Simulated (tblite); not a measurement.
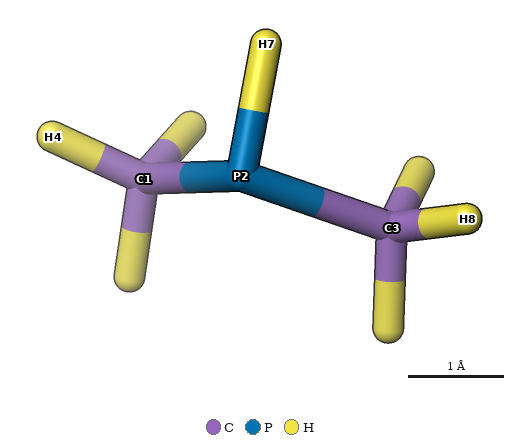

Fig. 1: The structure as given in the input (stick view, seen at a tilt; atoms are numbered from 1 in the order of the input). Bond lengths as drawn: C–H 1.08 to 1.10 Å, C–P 1.81 to 1.83 Å and H–P 1.41 Å.

**Geometry relaxation, with input and output: C2H7P**

C2H7P (dimethylphosphine), SMILES CPC, computed with GFN2-xTB geometry optimisation, gas phase (tblite 0.8.0).

It belongs to a series of runs on one base structure; here: COCH3 replaced by CH3.

### Log
```
step      E/eV     max force
  0    -281.69749    1.266
  1    -281.73215    0.528
  2    -281.73963    0.234
  3    -281.74257    0.191
  4    -281.74475    0.160
  5    -281.74621    0.132
  6    -281.74704    0.070
  7    -281.74735    0.039
  8    -281.74751    0.030
  9    -281.74766    0.033
 10    -281.74782    0.035
 11    -281.74793    0.030
 12    -281.74800    0.023
 13    -281.74806    0.025
 14    -281.74813    0.025
 15    -281.74818    0.020
 16    -281.74821    0.012
 17    -281.74823    0.014
 18    -281.74825    0.016
 19    -281.74829    0.020
 20    -281.74834    0.020
 21    -281.74838    0.020
 22    -281.74842    0.026
 23    -281.74848    0.029
 24    -281.74855    0.023
 25    -281.74861    0.018
 26    -281.74865    0.018
 27    -281.74868    0.020
 28    -281.74873    0.020
 29    -281.74877    0.017
 30    -281.74879    0.008
```

### Trajectory as extended XYZ (Å, eV, eV/Å), 22 of the 31 frames kept, from step=0 to step=30
```
10
Properties=species:S:1:pos:R:3:forces:R:3 step=0 energy=-281.69749
C     1.3716    0.1874   -0.0583   -0.2300   0.1500  -0.7730
P     0.1993   -0.4460    1.2025    0.5660  -0.2800   1.0970
C    -1.3693    0.1672    0.5266   -0.8320   0.1890  -0.6630
H     2.3639   -0.2097    0.0982    0.1730  -0.1270   0.1540
H     1.4249    1.2793    0.0002   -0.0530  -0.1630   0.0710
H     1.0380   -0.0928   -1.0672    0.0870   0.1010   0.1460
H     0.1164   -1.7819    0.7464   -0.0560   0.2840  -0.1770
H    -2.2158   -0.2451    1.0825    0.1790  -0.0170   0.0160
H    -1.4854   -0.1134   -0.5268   -0.0060   0.0720   0.0800
H    -1.4348    1.2596    0.6022    0.1720  -0.2080   0.0480
10
Properties=species:S:1:pos:R:3:forces:R:3 step=1 energy=-281.73215
C     1.3683    0.1895   -0.0694    0.0560  -0.0300  -0.1100
P     0.2074   -0.4500    1.2182    0.1810  -0.0150   0.4960
C    -1.3812    0.1699    0.5171   -0.1810  -0.0020  -0.0980
H     2.3664   -0.2115    0.1004   -0.0460  -0.0220   0.0570
H     1.4242    1.2770    0.0012   -0.0540  -0.0680   0.0370
H     1.0392   -0.0914   -1.0651   -0.0350   0.0100  -0.1440
H     0.1156   -1.7778    0.7439   -0.0350   0.2420  -0.1320
H    -2.2132   -0.2453    1.0827    0.0280  -0.0460   0.0310
H    -1.4855   -0.1123   -0.5257   -0.0310  -0.0020  -0.1590
H    -1.4323    1.2566    0.6029    0.1170  -0.0660   0.0220
10
Properties=species:S:1:pos:R:3:forces:R:3 step=3 energy=-281.74257
C     1.3689    0.1878   -0.0732   -0.0390  -0.0640   0.0710
P     0.2139   -0.4496    1.2366   -0.0420   0.0930  -0.0350
C    -1.3865    0.1688    0.5134    0.1240  -0.0830   0.0550
H     2.3652   -0.2129    0.1029   -0.0200  -0.0220   0.0130
H     1.4218    1.2740    0.0027   -0.0340  -0.0360   0.0130
H     1.0377   -0.0909   -1.0706   -0.0300  -0.0010  -0.0380
H     0.1142   -1.7665    0.7383   -0.0100   0.1840  -0.0500
H    -2.2126   -0.2476    1.0842   -0.0180  -0.0400   0.0080
H    -1.4866   -0.1124   -0.5320    0.0040  -0.0030  -0.0430
H    -1.4272    1.2540    0.6038    0.0650  -0.0280   0.0050
10
Properties=species:S:1:pos:R:3:forces:R:3 step=4 energy=-281.74475
C     1.3678    0.1857   -0.0728   -0.0420  -0.0320   0.0420
P     0.2150   -0.4471    1.2415   -0.0600   0.0790  -0.1250
C    -1.3850    0.1663    0.5135    0.0810  -0.0490   0.0350
H     2.3646   -0.2140    0.1040   -0.0250  -0.0230   0.0030
H     1.4201    1.2721    0.0036   -0.0240  -0.0350   0.0050
H     1.0365   -0.0907   -1.0731   -0.0160   0.0000   0.0390
H     0.1135   -1.7582    0.7353   -0.0030   0.1290  -0.0220
H    -2.2129   -0.2494    1.0848    0.0150  -0.0220  -0.0200
H    -1.4869   -0.1124   -0.5349    0.0260   0.0020   0.0420
H    -1.4239    1.2524    0.6042    0.0470  -0.0480   0.0020
10
Properties=species:S:1:pos:R:3:forces:R:3 step=6 energy=-281.74704
C     1.3651    0.1825   -0.0714   -0.0020   0.0260  -0.0190
P     0.2140   -0.4412    1.2421   -0.0090   0.0200  -0.0490
C    -1.3814    0.1622    0.5144   -0.0310   0.0230  -0.0160
H     2.3622   -0.2164    0.1054   -0.0290  -0.0260   0.0010
H     1.4173    1.2684    0.0047   -0.0030   0.0010  -0.0020
H     1.0345   -0.0906   -1.0735   -0.0140  -0.0120   0.0600
H     0.1126   -1.7435    0.7308    0.0000   0.0100  -0.0120
H    -2.2118   -0.2523    1.0843    0.0360  -0.0120  -0.0260
H    -1.4856   -0.1125   -0.5356    0.0380  -0.0100   0.0580
H    -1.4180    1.2481    0.6049    0.0140  -0.0190   0.0040
10
Properties=species:S:1:pos:R:3:forces:R:3 step=7 energy=-281.74735
C     1.3647    0.1825   -0.0713    0.0050   0.0260  -0.0140
P     0.2135   -0.4397    1.2407    0.0070   0.0050   0.0010
C    -1.3812    0.1620    0.5144   -0.0260   0.0240  -0.0120
H     2.3612   -0.2173    0.1056   -0.0210  -0.0250   0.0040
H     1.4168    1.2679    0.0048    0.0040   0.0190  -0.0040
H     1.0338   -0.0909   -1.0722   -0.0200  -0.0160   0.0290
H     0.1124   -1.7411    0.7299   -0.0010  -0.0080  -0.0160
H    -2.2109   -0.2530    1.0837    0.0190  -0.0170  -0.0110
H    -1.4846   -0.1128   -0.5344    0.0300  -0.0160   0.0180
H    -1.4169    1.2471    0.6050    0.0040   0.0090   0.0050
10
Properties=species:S:1:pos:R:3:forces:R:3 step=9 energy=-281.74766
C     1.3646    0.1839   -0.0716   -0.0030   0.0070   0.0110
P     0.2133   -0.4384    1.2396    0.0070  -0.0070   0.0300
C    -1.3818    0.1630    0.5142    0.0170   0.0030   0.0080
H     2.3593   -0.2193    0.1059   -0.0080  -0.0140   0.0030
H     1.4168    1.2688    0.0046    0.0120   0.0250  -0.0090
H     1.0321   -0.0921   -1.0700   -0.0240  -0.0120  -0.0100
H     0.1123   -1.7399    0.7284    0.0000  -0.0040  -0.0140
H    -2.2095   -0.2546    1.0827   -0.0070  -0.0150   0.0040
H    -1.4822   -0.1139   -0.5329    0.0160  -0.0130  -0.0260
H    -1.4160    1.2472    0.6054   -0.0110   0.0300   0.0020
10
Properties=species:S:1:pos:R:3:forces:R:3 step=10 energy=-281.74782
C     1.3644    0.1849   -0.0715   -0.0100  -0.0050   0.0190
P     0.2134   -0.4378    1.2399    0.0020  -0.0110   0.0270
C    -1.3819    0.1637    0.5141    0.0310  -0.0080   0.0140
H     2.3579   -0.2211    0.1063   -0.0020  -0.0040   0.0000
H     1.4171    1.2700    0.0042    0.0160   0.0150  -0.0120
H     1.0303   -0.0932   -1.0689   -0.0210  -0.0030  -0.0140
H     0.1123   -1.7391    0.7270    0.0020   0.0030  -0.0090
H    -2.2087   -0.2560    1.0822   -0.0110  -0.0060   0.0040
H    -1.4802   -0.1150   -0.5327    0.0110  -0.0030  -0.0270
H    -1.4157    1.2481    0.6057   -0.0180   0.0210  -0.0020
10
Properties=species:S:1:pos:R:3:forces:R:3 step=11 energy=-281.74793
C     1.3640    0.1857   -0.0713   -0.0120  -0.0100   0.0160
P     0.2136   -0.4375    1.2407   -0.0020  -0.0100   0.0160
C    -1.3815    0.1641    0.5142    0.0260  -0.0110   0.0110
H     2.3568   -0.2225    0.1065   -0.0010   0.0050  -0.0030
H     1.4175    1.2711    0.0037    0.0170  -0.0010  -0.0130
H     1.0286   -0.0940   -1.0681   -0.0150   0.0060  -0.0060
H     0.1122   -1.7382    0.7257    0.0030   0.0050  -0.0030
H    -2.2083   -0.2572    1.0818   -0.0060   0.0040  -0.0010
H    -1.4784   -0.1159   -0.5329    0.0110   0.0070  -0.0130
H    -1.4157    1.2489    0.6059   -0.0210   0.0030  -0.0050
10
Properties=species:S:1:pos:R:3:forces:R:3 step=13 energy=-281.74806
C     1.3630    0.1860   -0.0705   -0.0040  -0.0050  -0.0010
P     0.2138   -0.4376    1.2424    0.0000   0.0000   0.0000
C    -1.3801    0.1641    0.5147   -0.0050  -0.0020  -0.0020
H     2.3554   -0.2236    0.1066   -0.0020   0.0080  -0.0070
H     1.4189    1.2719    0.0025    0.0110  -0.0180  -0.0080
H     1.0260   -0.0944   -1.0674   -0.0070   0.0120   0.0150
H     0.1124   -1.7369    0.7242    0.0040   0.0010   0.0040
H    -2.2079   -0.2582    1.0812    0.0050   0.0100  -0.0110
H    -1.4758   -0.1162   -0.5334    0.0130   0.0150   0.0150
H    -1.4168    1.2496    0.6059   -0.0140  -0.0200  -0.0040
10
Properties=species:S:1:pos:R:3:forces:R:3 step=14 energy=-281.74813
C     1.3623    0.1859   -0.0699    0.0030  -0.0010  -0.0080
P     0.2139   -0.4378    1.2434    0.0020   0.0060  -0.0050
C    -1.3794    0.1640    0.5150   -0.0180   0.0030  -0.0070
H     2.3547   -0.2239    0.1064    0.0000   0.0040  -0.0080
H     1.4201    1.2718    0.0015    0.0050  -0.0180  -0.0010
H     1.0244   -0.0942   -1.0667   -0.0060   0.0100   0.0170
H     0.1126   -1.7364    0.7236    0.0040  -0.0020   0.0070
H    -2.2077   -0.2583    1.0806    0.0040   0.0060  -0.0110
H    -1.4742   -0.1159   -0.5334    0.0130   0.0130   0.0170
H    -1.4180    1.2495    0.6057   -0.0070  -0.0210  -0.0010
10
Properties=species:S:1:pos:R:3:forces:R:3 step=16 energy=-281.74821
C     1.3617    0.1858   -0.0694    0.0080   0.0000  -0.0050
P     0.2140   -0.4376    1.2443    0.0020   0.0080  -0.0020
C    -1.3789    0.1639    0.5152   -0.0110   0.0010  -0.0020
H     2.3539   -0.2243    0.1058    0.0070  -0.0060  -0.0080
H     1.4218    1.2713    0.0004   -0.0010  -0.0020   0.0070
H     1.0220   -0.0937   -1.0652   -0.0070   0.0020   0.0020
H     0.1131   -1.7359    0.7232    0.0030   0.0000   0.0100
H    -2.2075   -0.2584    1.0795   -0.0080  -0.0060  -0.0040
H    -1.4714   -0.1152   -0.5329    0.0060   0.0030  -0.0020
H    -1.4198    1.2488    0.6055    0.0010   0.0000   0.0040
10
Properties=species:S:1:pos:R:3:forces:R:3 step=17 energy=-281.74823
C     1.3618    0.1858   -0.0695    0.0060  -0.0010  -0.0010
P     0.2141   -0.4374    1.2444    0.0000   0.0060   0.0010
C    -1.3792    0.1640    0.5152   -0.0010  -0.0010   0.0010
H     2.3539   -0.2245    0.1054    0.0080  -0.0070  -0.0080
H     1.4221    1.2711    0.0003   -0.0010   0.0040   0.0080
H     1.0213   -0.0935   -1.0648   -0.0070  -0.0010  -0.0060
H     0.1133   -1.7359    0.7234    0.0030   0.0020   0.0100
H    -2.2076   -0.2586    1.0791   -0.0110  -0.0090  -0.0020
H    -1.4707   -0.1149   -0.5328    0.0030   0.0000  -0.0100
H    -1.4202    1.2486    0.6055    0.0010   0.0070   0.0060
10
Properties=species:S:1:pos:R:3:forces:R:3 step=19 energy=-281.74829
C     1.3624    0.1855   -0.0697   -0.0050  -0.0020   0.0080
P     0.2143   -0.4361    1.2448   -0.0030  -0.0020   0.0070
C    -1.3799    0.1640    0.5152    0.0190  -0.0040   0.0050
H     2.3544   -0.2258    0.1035    0.0010  -0.0070  -0.0090
H     1.4233    1.2705    0.0007    0.0030   0.0110   0.0060
H     1.0184   -0.0929   -1.0638    0.0000  -0.0020  -0.0160
H     0.1142   -1.7353    0.7248    0.0010   0.0060   0.0130
H    -2.2088   -0.2598    1.0776   -0.0070  -0.0100  -0.0040
H    -1.4678   -0.1139   -0.5331   -0.0070  -0.0030  -0.0170
H    -1.4215    1.2483    0.6062   -0.0020   0.0140   0.0070
10
Properties=species:S:1:pos:R:3:forces:R:3 step=20 energy=-281.74834
C     1.3626    0.1853   -0.0697   -0.0100   0.0000   0.0070
P     0.2144   -0.4352    1.2454   -0.0030  -0.0030   0.0080
C    -1.3801    0.1639    0.5152    0.0200  -0.0030   0.0020
H     2.3548   -0.2269    0.1020   -0.0080  -0.0060  -0.0090
H     1.4242    1.2703    0.0011    0.0050   0.0090   0.0040
H     1.0163   -0.0925   -1.0634    0.0060  -0.0010  -0.0130
H     0.1148   -1.7346    0.7261    0.0000   0.0050   0.0130
H    -2.2097   -0.2609    1.0763    0.0030  -0.0070  -0.0090
H    -1.4658   -0.1132   -0.5337   -0.0110  -0.0020  -0.0100
H    -1.4225    1.2483    0.6068   -0.0030   0.0090   0.0070
10
Properties=species:S:1:pos:R:3:forces:R:3 step=21 energy=-281.74838
C     1.3627    0.1851   -0.0697   -0.0120   0.0030   0.0030
P     0.2145   -0.4344    1.2462   -0.0010  -0.0020   0.0060
C    -1.3801    0.1638    0.5153    0.0130   0.0010  -0.0030
H     2.3549   -0.2280    0.1003   -0.0150  -0.0040  -0.0080
H     1.4252    1.2702    0.0015    0.0050   0.0030   0.0020
H     1.0144   -0.0921   -1.0632    0.0100   0.0020  -0.0050
H     0.1154   -1.7340    0.7276   -0.0010   0.0010   0.0130
H    -2.2105   -0.2620    1.0750    0.0130  -0.0040  -0.0140
H    -1.4642   -0.1125   -0.5343   -0.0110   0.0010   0.0000
H    -1.4235    1.2484    0.6076   -0.0020   0.0000   0.0060
10
Properties=species:S:1:pos:R:3:forces:R:3 step=23 energy=-281.74848
C     1.3621    0.1849   -0.0696   -0.0060   0.0070  -0.0090
P     0.2148   -0.4325    1.2483    0.0050   0.0070  -0.0020
C    -1.3792    0.1637    0.5150   -0.0100   0.0070  -0.0130
H     2.3542   -0.2309    0.0960   -0.0220  -0.0010   0.0000
H     1.4277    1.2702    0.0029    0.0040  -0.0110  -0.0030
H     1.0110   -0.0909   -1.0631    0.0110   0.0100   0.0110
H     0.1167   -1.7325    0.7321   -0.0030  -0.0100   0.0100
H    -2.2114   -0.2649    1.0708    0.0260   0.0000  -0.0120
H    -1.4612   -0.1108   -0.5358   -0.0040   0.0080   0.0160
H    -1.4258    1.2485    0.6097    0.0010  -0.0180   0.0020
10
Properties=species:S:1:pos:R:3:forces:R:3 step=24 energy=-281.74855
C     1.3615    0.1849   -0.0697   -0.0010   0.0060  -0.0130
P     0.2150   -0.4311    1.2497    0.0060   0.0100  -0.0060
C    -1.3786    0.1638    0.5146   -0.0180   0.0070  -0.0130
H     2.3531   -0.2330    0.0929   -0.0180  -0.0020   0.0080
H     1.4296    1.2700    0.0037    0.0020  -0.0130  -0.0050
H     1.0089   -0.0899   -1.0629    0.0050   0.0140   0.0120
H     0.1175   -1.7318    0.7357   -0.0040  -0.0120   0.0080
H    -2.2113   -0.2670    1.0675    0.0230  -0.0020  -0.0040
H    -1.4594   -0.1095   -0.5366    0.0020   0.0100   0.0140
H    -1.4274    1.2483    0.6114    0.0030  -0.0190  -0.0010
10
Properties=species:S:1:pos:R:3:forces:R:3 step=26 energy=-281.74865
C     1.3605    0.1851   -0.0700    0.0030  -0.0010  -0.0050
P     0.2154   -0.4285    1.2511    0.0000   0.0040  -0.0070
C    -1.3781    0.1641    0.5137   -0.0050  -0.0030  -0.0020
H     2.3507   -0.2363    0.0889   -0.0010  -0.0050   0.0170
H     1.4326    1.2695    0.0046    0.0020  -0.0010  -0.0060
H     1.0059   -0.0878   -1.0623   -0.0070   0.0120  -0.0060
H     0.1185   -1.7314    0.7411   -0.0040  -0.0050   0.0060
H    -2.2104   -0.2704    1.0629    0.0050  -0.0090   0.0140
H    -1.4565   -0.1072   -0.5375    0.0050   0.0080  -0.0080
H    -1.4297    1.2476    0.6136    0.0010  -0.0010  -0.0030
10
Properties=species:S:1:pos:R:3:forces:R:3 step=27 energy=-281.74868
C     1.3603    0.1852   -0.0703    0.0020  -0.0030   0.0000
P     0.2155   -0.4276    1.2513   -0.0030  -0.0010  -0.0050
C    -1.3781    0.1641    0.5134    0.0050  -0.0060   0.0040
H     2.3499   -0.2376    0.0882    0.0040  -0.0070   0.0160
H     1.4336    1.2692    0.0047    0.0030   0.0060  -0.0050
H     1.0046   -0.0868   -1.0622   -0.0080   0.0080  -0.0140
H     0.1187   -1.7313    0.7430   -0.0030   0.0010   0.0060
H    -2.2099   -0.2717    1.0618   -0.0020  -0.0110   0.0160
H    -1.4552   -0.1062   -0.5379    0.0030   0.0060  -0.0160
H    -1.4305    1.2473    0.6142   -0.0010   0.0070  -0.0020
10
Properties=species:S:1:pos:R:3:forces:R:3 step=29 energy=-281.74877
C     1.3598    0.1852   -0.0712    0.0000  -0.0040   0.0060
P     0.2158   -0.4249    1.2519   -0.0070  -0.0060   0.0010
C    -1.3781    0.1639    0.5125    0.0130  -0.0060   0.0080
H     2.3477   -0.2414    0.0869    0.0080  -0.0050   0.0050
H     1.4367    1.2688    0.0046    0.0050   0.0110  -0.0010
H     1.0007   -0.0834   -1.0627   -0.0020  -0.0010  -0.0170
H     0.1191   -1.7311    0.7487   -0.0010   0.0080   0.0020
H    -2.2086   -0.2760    1.0595   -0.0070  -0.0070   0.0080
H    -1.4517   -0.1030   -0.5400   -0.0030  -0.0010  -0.0130
H    -1.4326    1.2466    0.6159   -0.0060   0.0110   0.0010
10
Properties=species:S:1:pos:R:3:forces:R:3 step=30 energy=-281.74879
C     1.3597    0.1851   -0.0714    0.0010  -0.0010   0.0020
P     0.2157   -0.4244    1.2520   -0.0040  -0.0020   0.0010
C    -1.3779    0.1637    0.5123    0.0050  -0.0020   0.0040
H     2.3473   -0.2425    0.0868    0.0040  -0.0030   0.0010
H     1.4376    1.2688    0.0046    0.0050   0.0050   0.0000
H     0.9999   -0.0824   -1.0632    0.0020  -0.0020  -0.0080
H     0.1192   -1.7309    0.7504   -0.0010   0.0060  -0.0010
H    -2.2083   -0.2772    1.0592   -0.0030  -0.0030   0.0020
H    -1.4511   -0.1021   -0.5407   -0.0030  -0.0020  -0.0030
H    -1.4332    1.2465    0.6163   -0.0060   0.0040   0.0010
```

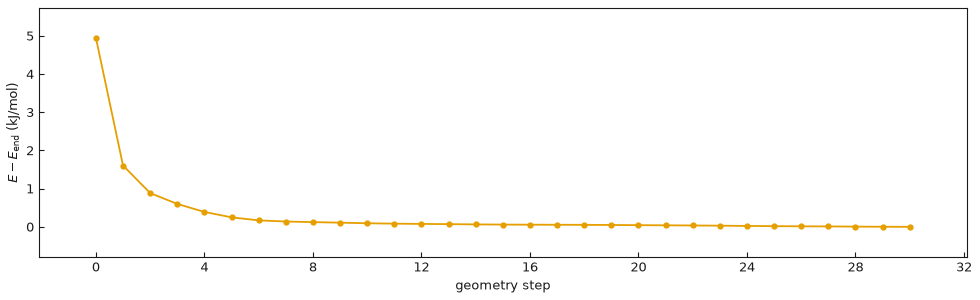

Fig. 2: Progress of the relaxation, step by step (steps are counted from 0).

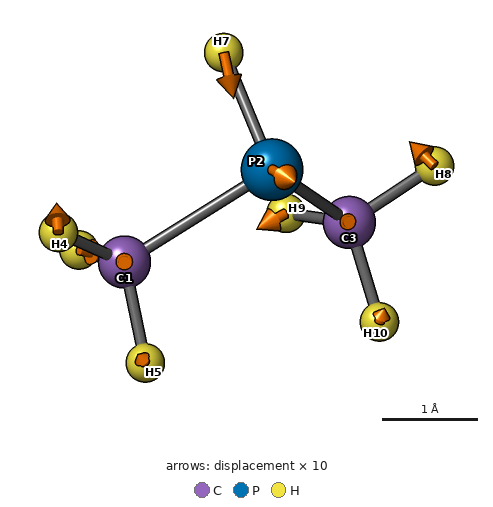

Fig. 3: The starting structure with the displacements as orange arrows, magnified 10 times (ball-and-stick view, seen at a tilt). The two geometries are laid on each other by the best rigid fit. The atom that moves furthest after the best rigid fit is P2 (0.056 Å). Largest moves by element: P 0.056 Å, H 0.051 Å, C 0.018 Å. Among the contacts that change: P2–C3 1.815 → 1.853 Å, C1–P2 1.834 → 1.852 Å, P2–H7 1.414 → 1.403 Å, C1–H6 1.099 → 1.088 Å. Among the angles that change: C3–P2–H7 98.5° → 95.4°, C1–P2–H7 98.2° → 95.4°, C1–P2–C3 100.4° → 98.1°. Over 30 geometry steps the energy falls by 4.95 kJ/mol. The largest force component goes from 1.1 to 0.008 eV/Å. (Atoms are counted from 1 in the order of the input.)

This output came from the following input.

### Input file
```
{"job": {"kind": "relax", "xc": "GFN2-xTB", "basis": "xTB"}, "charge": 0, "multiplicity": 1}
C      1.371600     0.187400    -0.058300
P      0.199300    -0.446000     1.202500
C     -1.369300     0.167200     0.526600
H      2.363900    -0.209700     0.098200
H      1.424900     1.279300     0.000200
H      1.038000    -0.092800    -1.067200
H      0.116400    -1.781900     0.746400
H     -2.215800    -0.245100     1.082500
H     -1.485400    -0.113400    -0.526800
H     -1.434800     1.259600     0.602200
```

The first line tells a small driver script what to run in tblite; the rest is the geometry in Å.

Run as:
```bash
OMP_NUM_THREADS=1 python <driver script> task.json out
```

### Summary

```json
{"quantity": "outcome", "value": "converged"}
{"quantity": "total energy", "value": "−281.7488 eV"}
{"quantity": "hardware", "value": "1 CPU thread, shared host"}
{"quantity": "peak memory", "value": "0.18 GiB"}
```

Time and hardware: the GFN2-xTB geometry optimisation behind this (10 atoms in its input) took 0.11 s of wall time on one thread of AMD EPYC 7R43. The machine was shared with other jobs.
